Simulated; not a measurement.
**Run report: SiPH₆ClO₂, geometry relaxation (part 2 of 2)**

The same run, continued: SiPH₆ClO₂; RKS CAM-B3LYP-D4/def2-SVP. The input holds or restrains some coordinates. It belongs to a series of runs on one base structure; here: pulled along the bonds that form and break, towards end B.

Geometry of the input (Å):
```
Si 0.0000  0.0000  0.0000
H  0.0000  0.0000  1.8100
O  1.5842  0.0000  -0.5594
H  1.9006  -0.9521  -0.6761
O  -0.7913  1.3709  -0.5594
H  -1.7491  1.1401  -0.7818
Cl -1.0032  -1.7381  -0.7093
P  1.3006  1.9614  0.7820
H  2.3929  1.5203  1.5749
H  1.7909  2.6825  -0.3388
H  0.5245  0.7910  1.8858
```

## Trajectory as extended XYZ, continued
```
11
Properties=species:S:1:pos:R:3:forces:R:3 step=5 energy=-33869.10208
Si    0.2949    0.4352   -0.2400   -0.3428  -0.6749  -0.9524
H    -0.1061   -0.1871    2.3479   -1.4068  -2.3637   0.0203
O     1.7202   -0.1727   -0.8052    0.0771   0.0365  -0.2055
H     1.9070   -1.1136   -0.7759   -0.2391  -0.3474  -0.4332
O    -0.9382    1.4076   -0.7520    0.0257  -0.0183  -0.2652
H    -1.8349    1.0773   -0.8632   -0.0070  -0.2680  -0.3951
Cl   -0.8403   -1.4569   -0.5225    0.5722   0.9422   0.9863
P     1.2327    2.2041    0.7375    0.3210   0.6151   1.6164
H     2.3593    1.5576    1.3949   -0.3271   0.2277  -0.6024
H     1.8977    2.6124   -0.4553    0.0600  -0.3069   0.0134
H     0.2578    0.4121    2.3618    1.2666   2.1578   0.2173
11
Properties=species:S:1:pos:R:3:forces:R:3 step=6 energy=-33869.59857
Si    0.3218    0.4534   -0.2593   -0.2987  -0.6462  -0.3454
H    -0.0320   -0.2002    2.3200   -0.6428  -1.8134  -0.2571
O     1.7459   -0.1791   -0.8051   -0.1029   0.1966  -0.3217
H     1.8295   -1.1219   -0.9600   -0.1953  -0.3111  -0.3416
O    -0.9041    1.4113   -0.8064    0.0437   0.0128  -0.5103
H    -1.7776    1.0544   -0.9895   -0.0334  -0.2423  -0.3307
Cl   -0.8158   -1.4242   -0.3298    0.5366   0.8266   0.7072
P     1.1990    2.1972    0.8057    0.3785   0.2616   1.1989
H     2.3408    1.5166    1.3741   -0.2328   0.2395  -0.3665
H     1.8466    2.6071   -0.3956    0.0460  -0.1270   0.0064
H     0.1961    0.4614    2.4738    0.5011   1.6030   0.5608
11
Properties=species:S:1:pos:R:3:forces:R:3 step=7 energy=-33869.95889
Si    0.3551    0.4916   -0.2858   -0.5949  -0.9471   0.1529
H     0.0117   -0.1845    2.2870   -0.3166  -1.0162  -0.2108
O     1.7539   -0.1991   -0.8282   -0.1604  -0.1422  -0.6237
H     1.7458   -1.1294   -1.1100   -0.1639   0.3637  -0.0263
O    -0.8796    1.4085   -0.8804    0.0885   0.0129  -0.6865
H    -1.7271    1.0186   -1.1249    0.1504  -0.1739  -0.1957
Cl   -0.7889   -1.3763   -0.1378    0.5070   0.8136   0.4529
P     1.1657    2.1932    0.8812    0.4038  -0.0472   0.8161
H     2.3246    1.4893    1.3685   -0.2090   0.2256  -0.1925
H     1.7951    2.6014   -0.3244    0.1089   0.1102  -0.0873
H     0.1938    0.4626    2.5828    0.1863   0.8007   0.6010
11
Properties=species:S:1:pos:R:3:forces:R:3 step=8 energy=-33870.30836
Si    0.3551    0.5034   -0.2485   -0.5728  -1.0440  -0.4051
H     0.0239   -0.1712    2.3221   -0.3114  -0.9765  -0.2453
O     1.6985   -0.1809   -0.9233   -0.1336  -0.0223  -0.4126
H     1.6400   -1.0973   -1.2377   -0.0986   0.3203   0.0315
O    -0.8354    1.3759   -0.9790    0.0709   0.0379  -0.5065
H    -1.6410    0.9437   -1.2892    0.1889  -0.0814  -0.0721
Cl   -0.7728   -1.3368    0.0433    0.4382   0.7363   0.4032
P     1.1605    2.1780    0.9470    0.3668   0.0519   0.6219
H     2.3318    1.4727    1.3798   -0.1631   0.1281  -0.0789
H     1.7813    2.6367   -0.2502    0.0036   0.0565  -0.0332
H     0.2083    0.4518    2.6634    0.2112   0.7932   0.6969
11
Properties=species:S:1:pos:R:3:forces:R:3 step=9 energy=-33870.52870
Si    0.3499    0.5100   -0.2429   -0.4134  -0.8564  -0.7966
H     0.0316   -0.1543    2.3235   -0.3715  -1.2003  -0.4689
O     1.6574   -0.1429   -1.0214   -0.2260   0.0864  -0.0686
H     1.5909   -1.0639   -1.3035   -0.0509   0.0809  -0.0617
O    -0.7909    1.3585   -1.0829    0.0968  -0.0975  -0.1877
H    -1.5867    0.9046   -1.3868    0.1504  -0.0196  -0.0410
Cl   -0.7482   -1.2790    0.2278    0.3704   0.6211   0.1502
P     1.1546    2.1407    0.9995    0.2437   0.2896   0.3772
H     2.3390    1.4496    1.3903   -0.0767  -0.0195  -0.0280
H     1.7484    2.6320   -0.2053   -0.0394   0.0471   0.0772
H     0.2040    0.4206    2.7296    0.3166   1.0682   1.0480
11
Properties=species:S:1:pos:R:3:forces:R:3 step=10 energy=-33870.68091
Si    0.3530    0.4875   -0.2646   -0.3551  -0.4377  -0.8104
H     0.0655    0.0209    2.3544   -0.2841  -0.9538  -0.6058
O     1.6150   -0.1140   -1.1288    0.1860  -0.1132  -0.0290
H     1.5480   -1.0084   -1.4808   -0.0244   0.0143  -0.0415
O    -0.7409    1.3083   -1.1769   -0.1929   0.0648  -0.0781
H    -1.5214    0.8489   -1.5043    0.0385  -0.0149  -0.0478
Cl   -0.6855   -1.2393    0.3667    0.1670   0.3014   0.0523
P     1.1305    2.0514    1.0696    0.2219   0.3486   0.2694
H     2.3094    1.3079    1.3606    0.0068   0.0496   0.0561
H     1.6953    2.6574   -0.0930    0.0356   0.0096  -0.0025
H     0.1811    0.4552    2.9251    0.2007   0.7314   1.2372
11
Properties=species:S:1:pos:R:3:forces:R:3 step=11 energy=-33870.69781
Si    0.3354    0.4995   -0.2844   -0.2129  -0.4331  -0.8343
H     0.1249    0.0425    2.3475   -0.3476  -0.9947  -0.8060
O     1.6047   -0.1160   -1.1370    0.0609  -0.0155   0.0279
H     1.5238   -0.9972   -1.5186   -0.0280   0.0163  -0.0219
O    -0.7639    1.2997   -1.2124   -0.0503   0.0523  -0.0216
H    -1.5169    0.8164   -1.5664   -0.0071  -0.0282  -0.0557
Cl   -0.6883   -1.1984    0.4088    0.0666   0.1486   0.0119
P     1.0890    2.0631    1.0629    0.2995   0.4108   0.2132
H     2.2309    1.3084    1.4542   -0.0221   0.0213   0.0187
H     1.7568    2.6261   -0.0676   -0.0200   0.0422   0.0014
H     0.2537    0.4320    2.9410    0.2610   0.7800   1.4664
11
Properties=species:S:1:pos:R:3:forces:R:3 step=12 energy=-33870.70421
Si    0.3059    0.5009   -0.2790    0.0168  -0.2153  -0.9181
H     0.1578    0.0043    2.3520   -0.4460  -0.9773  -0.8024
O     1.5960   -0.1345   -1.0899   -0.0586  -0.1489  -0.0438
H     1.4941   -0.9961   -1.5143    0.0081   0.0963   0.0212
O    -0.7630    1.3018   -1.2470   -0.1126  -0.1290  -0.0143
H    -1.4828    0.8076   -1.6590    0.0982   0.0621   0.0228
Cl   -0.7278   -1.1567    0.4584   -0.0606   0.0258  -0.0464
P     1.0735    2.0723    1.0522    0.2186   0.5144   0.3303
H     2.2023    1.3156    1.4770   -0.0188   0.0534  -0.0727
H     1.7511    2.6732   -0.0557   -0.0462  -0.0856   0.0333
H     0.3429    0.3877    2.9332    0.4012   0.8039   1.4900
11
Properties=species:S:1:pos:R:3:forces:R:3 step=13 energy=-33870.71616
Si    0.3030    0.5042   -0.2732   -0.0439  -0.2033  -0.9201
H     0.1885    0.0164    2.3603   -0.4664  -0.8808  -0.7713
O     1.5933   -0.1514   -1.0676   -0.0400  -0.1620  -0.0533
H     1.4729   -0.9965   -1.5218    0.0200   0.1432   0.0649
O    -0.7470    1.3036   -1.2641   -0.1252  -0.1041  -0.0555
H    -1.4431    0.8055   -1.7139    0.1573   0.0976   0.0910
Cl   -0.7650   -1.1271    0.4572   -0.0954  -0.0672   0.0253
P     1.0551    2.0681    1.0771    0.2002   0.4884   0.1757
H     2.2066    1.3281    1.4655   -0.0145   0.0273  -0.0513
H     1.6950    2.6649   -0.0539   -0.0071   0.0040   0.0452
H     0.3908    0.3604    2.9624    0.4150   0.6569   1.4493
11
Properties=species:S:1:pos:R:3:forces:R:3 step=14 energy=-33870.73481
Si    0.2805    0.5092   -0.2576   -0.1676  -0.3025  -0.8138
H     0.3224   -0.0953    2.3518   -0.5067  -0.9898  -0.8859
O     1.5791   -0.2427   -0.9466   -0.0687  -0.0220   0.0260
H     1.4357   -1.0598   -1.4394    0.0031   0.0349   0.0329
O    -0.6688    1.3267   -1.3314    0.0339  -0.0186  -0.0134
H    -1.3386    0.8437   -1.8266   -0.0172  -0.0066  -0.0006
Cl   -0.9370   -1.0268    0.4762    0.0217   0.0747  -0.0586
P     0.9925    2.0832    1.1015    0.2646   0.4698   0.1440
H     2.2111    1.4077    1.3898   -0.0332   0.0289   0.0159
H     1.5387    2.7679   -0.0288   -0.0511   0.0004   0.0390
H     0.5346    0.2624    2.9390    0.5210   0.7308   1.5146
11
Properties=species:S:1:pos:R:3:forces:R:3 step=15 energy=-33870.76873
Si    0.2579    0.5197   -0.2450   -0.2260  -0.4143  -0.9788
H     0.4113   -0.1903    2.3413   -0.5896  -0.9002  -0.7581
O     1.5600   -0.3180   -0.8343   -0.2153   0.1198   0.1002
H     1.4008   -1.1182   -1.3490   -0.0057   0.0152   0.0337
O    -0.5996    1.3399   -1.4016    0.2194  -0.0711   0.1656
H    -1.2632    0.8685   -1.9140   -0.0639  -0.0505  -0.0152
Cl   -1.0823   -0.9318    0.4686    0.1314   0.1845  -0.0540
P     0.9468    2.0988    1.1186    0.3599   0.5444   0.0827
H     2.2152    1.4850    1.3518   -0.1510   0.0671  -0.0333
H     1.4065    2.8576   -0.0120   -0.0863  -0.1128   0.1717
H     0.6966    0.1647    2.9036    0.6272   0.6180   1.2854
11
Properties=species:S:1:pos:R:3:forces:R:3 step=16 energy=-33870.78736
Si    0.2372    0.5432   -0.2299   -0.1878  -0.4363  -1.0571
H     0.4634   -0.3057    2.2996   -0.5406  -0.7681  -0.4371
O     1.5437   -0.3532   -0.7247   -0.3081   0.2141   0.1232
H     1.3839   -1.1708   -1.2098   -0.0157  -0.0161   0.0041
O    -0.5403    1.3494   -1.4586    0.3000  -0.1391   0.3322
H    -1.2171    0.8890   -1.9632   -0.0732  -0.0699  -0.0205
Cl   -1.1790   -0.8402    0.4738    0.1188   0.1931  -0.0819
P     0.9183    2.1218    1.1377    0.4672   0.5954  -0.0784
H     2.2188    1.5369    1.3100   -0.2969   0.1417  -0.0740
H     1.2992    2.9182   -0.0083   -0.0818  -0.2016   0.3589
H     0.8220    0.0873    2.8013    0.6181   0.4868   0.9307
11
Properties=species:S:1:pos:R:3:forces:R:3 step=17 energy=-33870.79348
Si    0.2104    0.5465   -0.2311   -0.1094  -0.3643  -1.0874
H     0.5740   -0.3272    2.2750   -0.8007  -1.0220  -0.7731
O     1.5151   -0.3871   -0.6608   -0.3470   0.2002   0.0943
H     1.3519   -1.2033   -1.1487   -0.0008   0.0169   0.0278
O    -0.5030    1.3448   -1.5023    0.2047  -0.1775   0.2568
H    -1.1739    0.8895   -2.0232    0.0050  -0.0171   0.0413
Cl   -1.2612   -0.7764    0.4532    0.1108   0.1311   0.0070
P     0.8684    2.1273    1.1461    0.3505   0.5731   0.0994
H     2.1653    1.5530    1.3084   -0.1450   0.0809  -0.0131
H     1.2649    2.9561    0.0435   -0.1051  -0.1151   0.1440
H     0.9383    0.0528    2.7677    0.8369   0.6936   1.2029
11
Properties=species:S:1:pos:R:3:forces:R:3 step=18 energy=-33870.81491
Si    0.2174    0.5588   -0.2261   -0.1847  -0.1969  -0.6557
H     0.6798   -0.4771    2.1954   -0.6856  -1.2242  -0.7708
O     1.4889   -0.4395   -0.5596   -0.1432   0.0248   0.0099
H     1.3140   -1.2654   -1.0278    0.0204   0.0484   0.0378
O    -0.4015    1.3265   -1.5523   -0.0181  -0.1156  -0.0110
H    -1.1282    0.9079   -2.0293    0.0536   0.0234   0.0343
Cl   -1.3377   -0.6348    0.4850   -0.0188  -0.0197  -0.0429
P     0.8323    2.1497    1.1593    0.1614   0.4674   0.1873
H     2.1541    1.6432    1.2683    0.0368   0.0318   0.0172
H     1.1365    3.0176    0.0715   -0.0026   0.0286   0.0174
H     0.9945   -0.0109    2.6436    0.7808   0.9319   1.1765
```

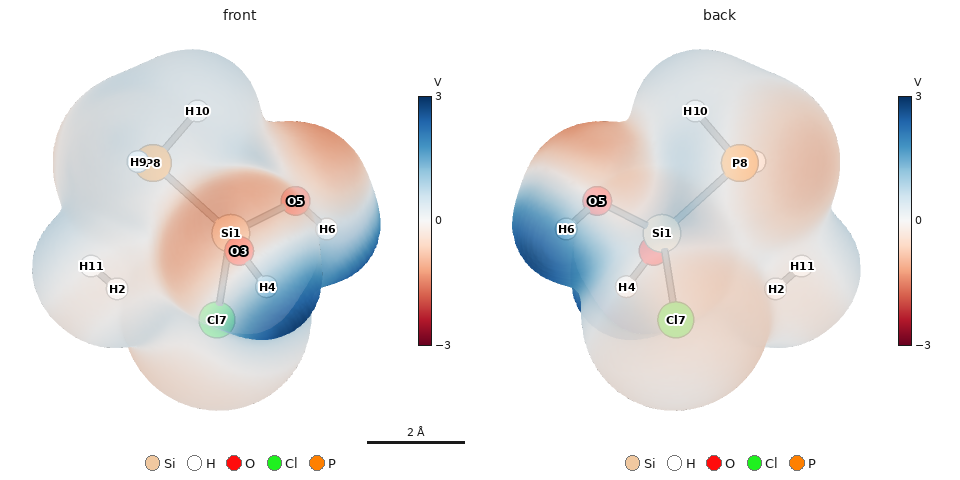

Fig. 1: The electrostatic potential painted on the density surface at 0.002 e/bohr³, seen at a tilt and from behind; the colour scale runs from red (negative) to blue (positive). A positive charge is drawn to the negative regions and a negative charge to the positive ones.

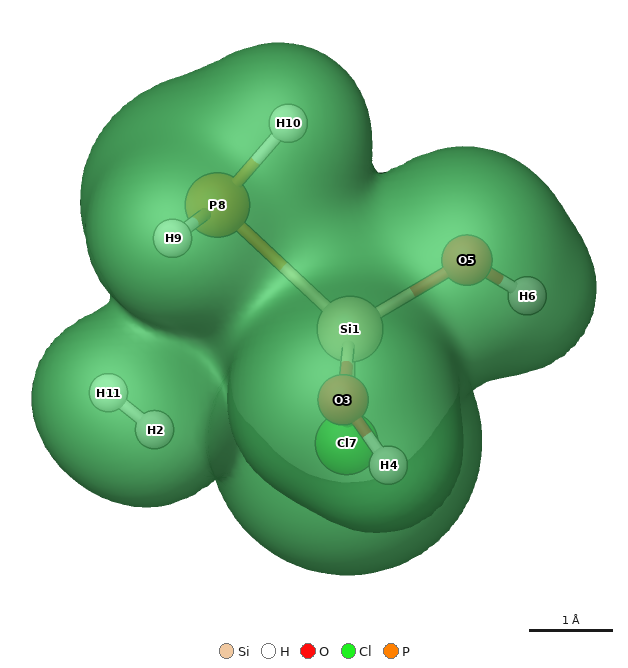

Fig. 2: Isosurface of the total electron density at 0.05 e/Å³ (green), seen face on. At this value the surface is in one piece. On the grid the lowest density along these lines, outside the cores, is 0.07 e/Å³ (Si···H, 2.67 Å), 0.95 e/Å³ (Si–O, 1.65 Å), 0.6 e/Å³ (Si–Cl, 2.09 Å) and 0.73 e/Å³ (Si–P, 2.20 Å).

## Key numbers

| quantity | value |
| --- | --- |
| outcome | converged under the restraints of the input |
| total energy | −33870.8150 eV |
| mean-field energy | −33870.5381 eV |
| largest force (length of the vector) at the end, held atoms and coordinates included | 1.692 eV/Å |
| hardware | 4 threads of AMD EPYC (Zen 5), 32 GiB of memory available, shared host |
| wall time | 16 s (CPU time 58 s) |
| peak memory | 0.36 GiB |
